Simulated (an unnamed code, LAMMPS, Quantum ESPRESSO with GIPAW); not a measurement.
# Melt-quench, DFT and GIPAW on a model amorphous silica with Si-H groups, part 2 of 3

LAMMPS, the unnamed code and Quantum ESPRESSO with GIPAW; PBE.

So far: Making the glass; Relaxing the model.

## 2. Relaxing the model (continued)

Level of this step: DFT, PBE-D3(BJ), plane waves, PAW, scalar-relativistic, relaxation; PAW set soft_1 (unnamed code).

Step by step:

```csv
step,energy less that of the first step (eV),largest force component (eV/Å),pressure (GPa),volume (Å³)
1,0.0000,3.1417,3.86,688.74
2,-1.6681,2.0944,1.90,695.71
3,-3.2471,0.5067,-0.27,694.59
4,-3.7891,0.3605,0.42,676.37
5,-3.9133,0.2454,-0.15,680.71
6,-3.9512,0.0627,-0.03,681.71
7,-3.9633,0.2230,-0.31,682.10
8,-3.9718,0.0515,-0.01,682.96
9,-3.9758,0.0247,0.00,682.03
10*,-4.0249,0.0247,0.11,682.03
11,-4.0317,0.0256,0.00,685.40
12,-4.0318,0.0827,-0.11,685.97
13,-4.0330,0.0433,0.04,685.67
14,-4.0345,0.0090,0.00,685.37
15*,-4.0420,0.0090,0.02,685.37
```

Relaxation steps marked * repeat the geometry before them on a plane-wave basis chosen anew for their cell, so energy and pressure can jump there.

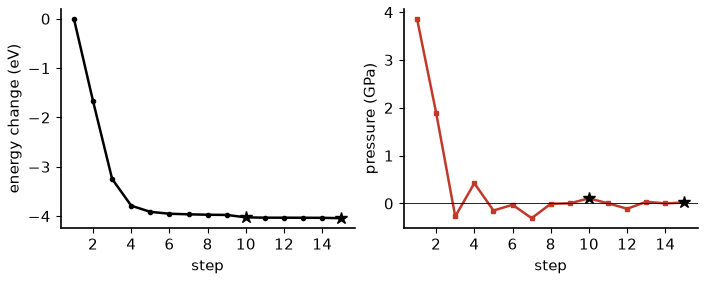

Energy and pressure along the relaxation. Stars mark steps on a basis chosen anew.

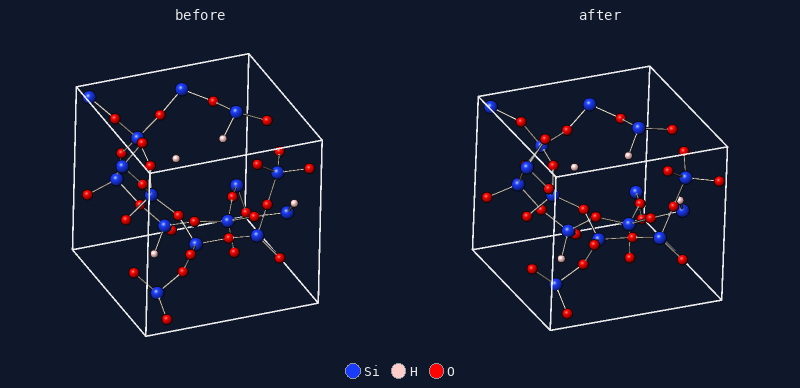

The structure before and after the relaxation, drawn at the same scale. Bonds to atoms that aren't drawn are left out.

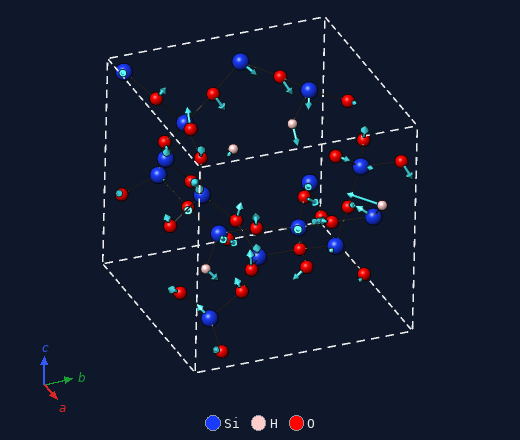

Displacements in the relaxation, exaggerated, measured against the changing cell; the longest in the cell stands for 0.88 Å. Bonds to atoms that aren't drawn are left out.

```csv
cell as run,before,after,change
a (Å),8.831,9.166,+3.8 %
b (Å),8.831,8.753,-0.9 %
c (Å),8.831,8.595,-2.7 %
α (°),90.00,91.27,+1.4 %
β (°),90.00,83.85,-6.8 %
γ (°),90.00,89.04,-1.1 %
volume (Å³/atom),14.65,14.58,-0.5 %
```

The atoms that moved most (Å, as changes of fractional coordinates times the final cell):

```csv
atom,dx,dy,dz,length
H19,-0.413,-0.733,0.253,0.879
H18,0.348,-0.012,-0.365,0.505
O47,-0.014,-0.043,0.484,0.487
O46,-0.074,0.374,-0.291,0.480
O24,0.221,-0.085,0.414,0.477
O29,0.115,0.209,-0.406,0.471
O33,0.166,0.216,-0.381,0.469
O35,-0.276,0.028,0.373,0.465
```

## 3. Field gradients

Nuclei with spin above ½ feel the field gradient, which sets the width and offset of their lines. It is a ground-state property, so one SCF run gives it.

This step: DFT, PBE, plane waves, PAW, scalar-relativistic, field gradients; PAW set soft_1, on the relaxed atoms.

input.yaml

```yaml
crystal:
  lattice:
    - [9.15349716, 0.07737686, 0.47614748]
    - [0.07737686, 8.75219608, -0.09830798]
    - [0.47614748, -0.09830798, 8.58166309]
  atoms:
    - { symbol: Si, position: [0.51965741, 0.212602, 0.58843652] }
    - { symbol: Si, position: [0.04948008, 0.23080835, 0.40681744] }
[... 39 atom lines left out ...]
    - { symbol: O, position: [0.51261089, 0.79633919, 0.31826047] }
    - { symbol: O, position: [0.77971255, 0.56700107, 0.37884468] }
    - { symbol: O, position: [0.94801447, 0.68120675, 0.87773038] }
    - { symbol: O, position: [0.08134827, 0.94939225, 0.05671738] }
    - { symbol: O, position: [0.24801582, 0.85528321, 0.26215352] }
    - { symbol: O, position: [0.8819914, 0.29545677, 0.43780882] }
  symmetry: { detect: false }
kpoints:
  mp_grid: { grid: [2, 2, 2] }
scf:
  occupations: { method: fixed }
hamiltonian:
  xc: pbe
  pseudopotentials: { kind: paw, frozen_core: stored, paw: { folder: soft_1 } }
output:
  forces: true
  stress: true
  efg: { quadrupole_moments_barn: { H: 0.00285783, O: -0.02558 } }
  write_density: true
  write_potential: true
  elf: true
  volumetric_format: npy
```

On the command line:

```sh
> dft run input.yaml --threads 5 --pin off --max-ram 12800MiB --backend cpu --events-out ev --progress --plain --runs-dir out
```

Numbers of over 12 decimals in the logs are rounded to 6 here.

What it wrote:

```text
[... set-up, SCF cycles and energies left out ...]
--- PAW observables at the nuclei: V_zz in 10²¹ V/m², potentials from the cell's mean, atoms counted from 1 ---
  atom   1  Si V_zz =    +0.805763   η = 0.2547   by run symmetry: not_imposed
            electrostatic potential = -1352.681086 V   contact ρ = none
  atom   2  Si V_zz =    +0.623650   η = 0.4181   by run symmetry: not_imposed
            electrostatic potential = -1352.654020 V   contact ρ = none
  atom   3  Si V_zz =    +1.402834   η = 0.4857   by run symmetry: not_imposed
            electrostatic potential = -1352.625108 V   contact ρ = none
  atom   4  Si V_zz =    -0.652383   η = 0.9753   by run symmetry: not_imposed
            electrostatic potential = -1352.644311 V   contact ρ = none
  atom   5  Si V_zz =    +1.455571   η = 0.6689   by run symmetry: not_imposed
            electrostatic potential = -1352.609019 V   contact ρ = none
  atom   6  Si V_zz =    -3.116312   η = 0.2053   by run symmetry: not_imposed
            electrostatic potential = -1353.289444 V   contact ρ = none
  atom   7  Si V_zz =    -1.541343   η = 0.8939   by run symmetry: not_imposed
            electrostatic potential = -1352.691071 V   contact ρ = none
  atom   8  Si V_zz =    +0.843421   η = 0.4363   by run symmetry: not_imposed
            electrostatic potential = -1352.879860 V   contact ρ = none
  atom   9  Si V_zz =    -1.441010   η = 0.7298   by run symmetry: not_imposed
            electrostatic potential = -1352.732457 V   contact ρ = none
  atom  10  Si V_zz =    -3.823279   η = 0.2157   by run symmetry: not_imposed
            electrostatic potential = -1353.148707 V   contact ρ = none
  atom  11  Si V_zz =    +1.017802   η = 0.8859   by run symmetry: not_imposed
            electrostatic potential = -1352.741588 V   contact ρ = none
  atom  12  Si V_zz =    -3.844105   η = 0.5125   by run symmetry: not_imposed
            electrostatic potential = -1353.424003 V   contact ρ = none
  atom  13  Si V_zz =    +1.729572   η = 0.4583   by run symmetry: not_imposed
            electrostatic potential = -1352.511781 V   contact ρ = none
  atom  14  Si V_zz =    -4.000216   η = 0.3586   by run symmetry: not_imposed
            electrostatic potential = -1353.352587 V   contact ρ = none
  atom  15  Si V_zz =    -0.817053   η = 0.8826   by run symmetry: not_imposed
            electrostatic potential = -1352.550682 V   contact ρ = none
  atom  16  H  V_zz =    +1.414745   η = 0.0145   by run symmetry: not_imposed   C_q = +0.0978 MHz
            electrostatic potential = -39.149128 V   contact ρ = none
  atom  17  H  V_zz =    +1.374956   η = 0.0176   by run symmetry: not_imposed   C_q = +0.0950 MHz
            electrostatic potential = -39.119087 V   contact ρ = none
  atom  18  H  V_zz =    +1.379304   η = 0.0059   by run symmetry: not_imposed   C_q = +0.0953 MHz
            electrostatic potential = -39.148118 V   contact ρ = none
  atom  19  H  V_zz =    +1.449416   η = 0.0375   by run symmetry: not_imposed   C_q = +0.1002 MHz
            electrostatic potential = -39.286860 V   contact ρ = none
  atom  20  O  V_zz =    +9.984387   η = 0.0950   by run symmetry: not_imposed   C_q = -6.1756 MHz
            electrostatic potential = -617.191183 V   contact ρ = none
  atom  21  O  V_zz =    +9.479531   η = 0.2882   by run symmetry: not_imposed   C_q = -5.8633 MHz
            electrostatic potential = -617.402493 V   contact ρ = none
  atom  22  O  V_zz =    +9.715621   η = 0.3710   by run symmetry: not_imposed   C_q = -6.0093 MHz
            electrostatic potential = -617.179688 V   contact ρ = none
  atom  23  O  V_zz =    +8.875694   η = 0.4597   by run symmetry: not_imposed   C_q = -5.4898 MHz
            electrostatic potential = -617.349201 V   contact ρ = none
  atom  24  O  V_zz =   +10.320264   η = 0.1771   by run symmetry: not_imposed   C_q = -6.3833 MHz
            electrostatic potential = -617.191697 V   contact ρ = none
  atom  25  O  V_zz =   +10.359978   η = 0.1898   by run symmetry: not_imposed   C_q = -6.4079 MHz
[...]
atom  26  O  V_zz =    +8.891547   η = 0.3932   by run symmetry: not_imposed   C_q = -5.4996 MHz
[...]
atom  27  O  V_zz =    +9.227138   η = 0.3632   by run symmetry: not_imposed   C_q = -5.7072 MHz
[...]
atom  28  O  V_zz =   +10.515063   η = 0.0833   by run symmetry: not_imposed   C_q = -6.5038 MHz
[...]
atom  29  O  V_zz =    +8.590929   η = 0.5293   by run symmetry: not_imposed   C_q = -5.3137 MHz
[...]
atom  30  O  V_zz =   +10.630973   η = 0.0438   by run symmetry: not_imposed   C_q = -6.5755 MHz
[...]
atom  31  O  V_zz =    +9.148700   η = 0.4383   by run symmetry: not_imposed   C_q = -5.6587 MHz
[...]
atom  32  O  V_zz =    +9.871992   η = 0.1765   by run symmetry: not_imposed   C_q = -6.1060 MHz
[...]
atom  33  O  V_zz =    +9.257307   η = 0.3829   by run symmetry: not_imposed   C_q = -5.7258 MHz
[...]
atom  34  O  V_zz =   +10.684571   η = 0.0097   by run symmetry: not_imposed   C_q = -6.6086 MHz
[...]
atom  35  O  V_zz =    +9.123863   η = 0.4869   by run symmetry: not_imposed   C_q = -5.6433 MHz
[...]
atom  36  O  V_zz =    +9.961543   η = 0.1116   by run symmetry: not_imposed   C_q = -6.1614 MHz
[...]
atom  37  O  V_zz =    +8.228801   η = 0.4223   by run symmetry: not_imposed   C_q = -5.0897 MHz
[...]
atom  38  O  V_zz =    +9.415421   η = 0.1746   by run symmetry: not_imposed   C_q = -5.8236 MHz
[...]
atom  39  O  V_zz =    +9.580101   η = 0.3223   by run symmetry: not_imposed   C_q = -5.9255 MHz
[...]
atom  40  O  V_zz =    +9.918312   η = 0.1750   by run symmetry: not_imposed   C_q = -6.1347 MHz
            electrostatic potential = -617.158954 V   contact ρ = none
  atom  41  O  V_zz =    +9.477900   η = 0.2353   by run symmetry: not_imposed   C_q = -5.8623 MHz
            electrostatic potential = -617.314221 V   contact ρ = none
  atom  42  O  V_zz =   +10.158231   η = 0.1512   by run symmetry: not_imposed   C_q = -6.2831 MHz
            electrostatic potential = -617.250051 V   contact ρ = none
  atom  43  O  V_zz =    +9.254862   η = 0.2410   by run symmetry: not_imposed   C_q = -5.7243 MHz
            electrostatic potential = -617.277759 V   contact ρ = none
  atom  44  O  V_zz =   +10.178726   η = 0.3428   by run symmetry: not_imposed   C_q = -6.2958 MHz
            electrostatic potential = -617.140262 V   contact ρ = none
  atom  45  O  V_zz =    +9.933444   η = 0.0854   by run symmetry: not_imposed   C_q = -6.1441 MHz
            electrostatic potential = -617.298449 V   contact ρ = none
  atom  46  O  V_zz =    +9.610606   η = 0.1420   by run symmetry: not_imposed   C_q = -5.9444 MHz
            electrostatic potential = -617.391479 V   contact ρ = none
  atom  47  O  V_zz =   +10.003204   η = 0.1732   by run symmetry: not_imposed   C_q = -6.1872 MHz
            electrostatic potential = -617.309774 V   contact ρ = none
--- Band table (eV; the first three rows and the last of 8) ---
[...]
```

Elapsed: 22 s, on 5 threads of Intel Xeon at 2.30GHz, shared host; peak memory 2.9 GiB.

The largest coupling is 6.6 MHz, on O34 (bridging Si-O-Si).

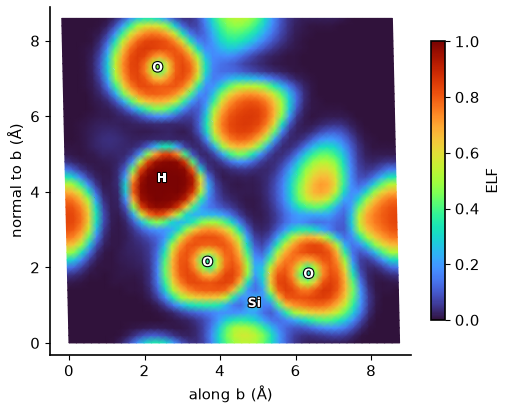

ELF in the bc plane at fractional x = 0.702, with atoms of Si and H and O within 0.2 Å of it. It is the smooth field of the valence electrons, not physical close to the nuclei. The map starts off the cell's origin, so that atoms lie inside it.

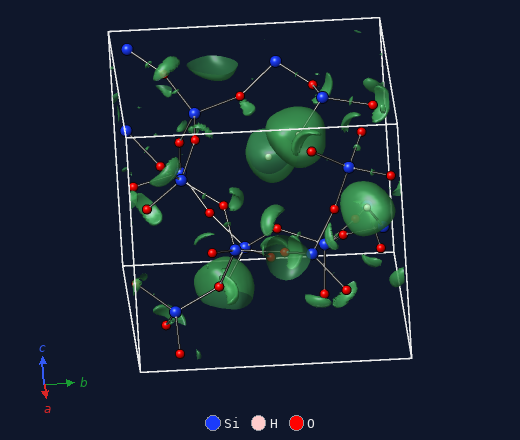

Surface of ELF = 0.85. Bonds to atoms that aren't drawn are left out.

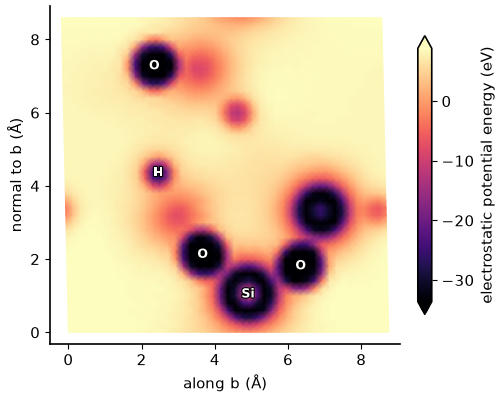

Electrostatic potential energy in the bc plane at fractional x = 0.702, with atoms of Si and H and O within 0.2 Å of it. With pseudopotentials it is smooth inside the atoms' cores, unlike the true potential. The map starts off the cell's origin, so that atoms lie inside it.

## 4. The SCF step for GIPAW

The magnetic response is built on the occupied wave functions of its own program, converged tightly since errors pass straight into the currents. One k-point at (¼, ¼, ¼) stands for the zone, which converges faster than Γ at the same cost.

A patched development version of Quantum ESPRESSO. The PAW files were made with ld1.x from the pslibrary 1.0.0 recipes, with GIPAW reconstruction switched on.

scf.in

```
&control
  calculation = 'scf'
  prefix = 'x'
  outdir = './tmp/'
  pseudo_dir = './'
/
&system
  ibrav = 0
  nat = 47
  ntyp = 3
  ecutwfc = 50
  ecutrho = 330
  nbnd = 116
  nosym = .true.
/
&electrons
  conv_thr = 1.0d-09
  mixing_beta = 0.7
  electron_maxstep = 100
/
ATOMIC_SPECIES
  Si 28.085 Si.pbe-n-kjpaw_psl.1.0.0-gipaw.UPF
  H 1.008 H.pbe-kjpaw_psl.1.0.0-gipaw.UPF
  O 15.999 O.pbe-n-kjpaw_psl.1.0.0-gipaw.UPF
CELL_PARAMETERS angstrom
  9.15349716 0.07737686 0.47614748
  0.07737686 8.75219608 -0.09830798
  0.47614748 -0.09830798 8.58166309
ATOMIC_POSITIONS crystal
  Si 0.51965741 0.21260200 0.58843652
  Si 0.04948008 0.23080835 0.40681744
  Si 0.59853068 0.01809040 0.84737012
  Si 0.19445292 0.28985258 0.72144626
  Si 0.72090997 0.15377612 0.12191590
  Si 0.92112289 0.66095763 0.43053482
  Si 0.74154711 0.38623388 0.38122761
  Si 0.08225460 0.90894910 0.23957233
  Si 0.38192113 0.73280016 0.22313454
  Si 0.24106968 0.44368419 0.16246303
  Si 0.02345402 0.06446774 0.93089239
  Si 0.40776241 0.75566060 0.85927067
  Si 0.88385169 0.81676880 0.77318465
  Si 0.59877613 0.94192695 0.38364405
  Si 0.11073496 0.60379777 0.88697802
  H 0.04585807 0.55868394 0.45231120
  H 0.35026015 0.35751130 0.05469924
  H 0.50212701 0.65658146 0.74793318
  H 0.68199263 0.88331018 0.50584823
  O 0.87796666 0.15472062 0.01425341
  O 0.96478698 0.77742311 0.28888368
  O 0.70151407 0.32102307 0.21082477
  O 0.32501090 0.56248751 0.27416381
  O 0.37185592 0.27883105 0.68907341
  O 0.72049982 0.87801720 0.84667912
  O 0.48601272 0.08187586 0.45714062
  O 0.60029911 0.35975934 0.50821840
  O 0.87756845 0.75460168 0.59577953
  O 0.98901291 0.96527102 0.77647989
  O 0.12329877 0.23082043 0.56848233
  O 0.63053081 0.13484320 0.70319191
  O 0.13626706 0.46393346 0.75901540
  O 0.23544409 0.72960190 0.83666585
  O 0.14555978 0.32579386 0.27331234
  O 0.59179160 0.12182671 1.00872682
  O 0.03858542 0.05547649 0.35114197
  O 0.44116639 0.93747226 0.83124277
  O 0.44032524 0.71692099 0.03749311
  O 0.14602099 0.18799262 0.87408589
  O 0.12828442 0.54198631 0.06248353
  O 0.71402093 0.01591592 0.24723796
  O 0.51261089 0.79633919 0.31826047
  O 0.77971255 0.56700107 0.37884468
  O 0.94801447 0.68120675 0.87773038
  O 0.08134827 0.94939225 0.05671738
  O 0.24801582 0.85528321 0.26215352
  O 0.88199140 0.29545677 0.43780882
K_POINTS crystal
  1
  0.25 0.25 0.25 1
```

On the command line:

```sh
> mpirun -np 5 pw.x -in scf.in > scf.out
```

What it wrote:

```text
bravais-lattice index     =            0
     lattice parameter (alat)  =      17.3216  a.u.
     unit-cell volume          =    4625.1273 (a.u.)^3
     number of atoms/cell      =           47
     number of atomic types    =            3
     number of electrons       =       232.00
     number of Kohn-Sham states=          116
     kinetic-energy cutoff     =      50.0000  Ry
     charge density cutoff     =     330.0000  Ry
     scf convergence threshold =      1.0E-09
     mixing beta               =       0.7000
     number of iterations used =            8  plain     mixing
     Exchange-correlation= SLA-PW-PBX-PBC
                           (   1   4   3   4   0   0   0)
[...]
Si                4.00    28.08500     Si( 1.00)
     H                 1.00     1.00800     H ( 1.00)
     O                 6.00    15.99900     O ( 1.00)

     No symmetry found
[...]
number of k points=     1
[...]
Dense  grid:   468191 G-vectors     FFT dimensions: ( 108,  96,  96)

     Smooth grid:   221009 G-vectors     FFT dimensions: (  80,  75,  75)

     Check: negative core charge=   -0.000003

     Initial potential from superposition of free atoms

     starting charge     231.9915, renormalised to     232.0000
     Starting wfcs are  176 randomized atomic wfcs

     Self-consistent Calculation

     iteration #  1     ecut=    50.00 Ry     beta= 0.70
     Davidson diagonalization with overlap
     ethr =  1.00E-02,  avg # of iterations =  2.0

     total energy              =   -1866.72510833 Ry
     estimated scf accuracy    <      14.14890251 Ry

     iteration #  2     ecut=    50.00 Ry     beta= 0.70
     Davidson diagonalization with overlap
     ethr =  6.10E-03,  avg # of iterations =  7.0

     total energy              =   -1875.45180249 Ry
     estimated scf accuracy    <       5.60498484 Ry

     iteration #  3     ecut=    50.00 Ry     beta= 0.70
     Davidson diagonalization with overlap
     ethr =  2.42E-03,  avg # of iterations =  2.0

     total energy              =   -1875.10392458 Ry
     estimated scf accuracy    <       1.69533768 Ry

     iteration #  4     ecut=    50.00 Ry     beta= 0.70
     Davidson diagonalization with overlap
     ethr =  7.31E-04,  avg # of iterations =  7.0

     total energy              =   -1876.37006127 Ry
     estimated scf accuracy    <       0.65452697 Ry

     iteration #  5     ecut=    50.00 Ry     beta= 0.70
     Davidson diagonalization with overlap
     ethr =  2.82E-04,  avg # of iterations =  4.0

     total energy              =   -1876.46767043 Ry
     estimated scf accuracy    <       0.03901945 Ry

     iteration #  6     ecut=    50.00 Ry     beta= 0.70
     Davidson diagonalization with overlap
     ethr =  1.68E-05,  avg # of iterations = 13.0

     total energy              =   -1876.63744693 Ry
     estimated scf accuracy    <       0.42686412 Ry

[...]
total energy              =   -1876.59562766 Ry
[...]
iteration # 24     ecut=    50.00 Ry     beta= 0.70
     Davidson diagonalization with overlap
     ethr =  3.99E-12,  avg # of iterations =  9.0

     total energy              =   -1876.59562767 Ry
     estimated scf accuracy    <       0.00000002 Ry

     iteration # 25     ecut=    50.00 Ry     beta= 0.70
     Davidson diagonalization with overlap
     ethr =  3.99E-12,  avg # of iterations =  1.0

     total energy              =   -1876.59562767 Ry
     estimated scf accuracy    <          8.1E-09 Ry

     iteration # 26     ecut=    50.00 Ry     beta= 0.70
     Davidson diagonalization with overlap
     ethr =  3.48E-12,  avg # of iterations =  4.0

     End of self-consistent calculation
     [one-electron energies left out]

!    total energy              =   -1876.59562767 Ry
     total all-electron energy =    -12924.496422 Ry
     estimated scf accuracy    <          1.3E-10 Ry

     The total energy is the sum of the following terms:
     one-electron contribution =    -782.42817742 Ry
     hartree contribution      =     506.60945951 Ry
     xc contribution           =    -309.62277614 Ry
     ewald contribution        =    -489.59016622 Ry
     one-center paw contrib.   =    -801.56396740 Ry

     convergence has been achieved in  26 iterations
[...]
JOB DONE.
```

(Part 2 of 3 ends here.)

[Banner, clock, file and message-heading lines were taken out of the pw.x and gipaw.x logs.]

[Logs are printed without paths, hosts, clocks, repeated set-up lines and the standing remarks that a program may print on its own settings, such as how far it seeks lower states.]

[Hosts, paths, dates, database ids (printed as entryN), source tags and the programs' standing remarks are cut or masked in the printed files.]

[Where a shifted k mesh is named, it is that of the shielding runs; field gradients and relaxations by the unnamed code can have run on the unshifted mesh.]

[This study's Quantum ESPRESSO runs used a patched development version (8.0dev).]
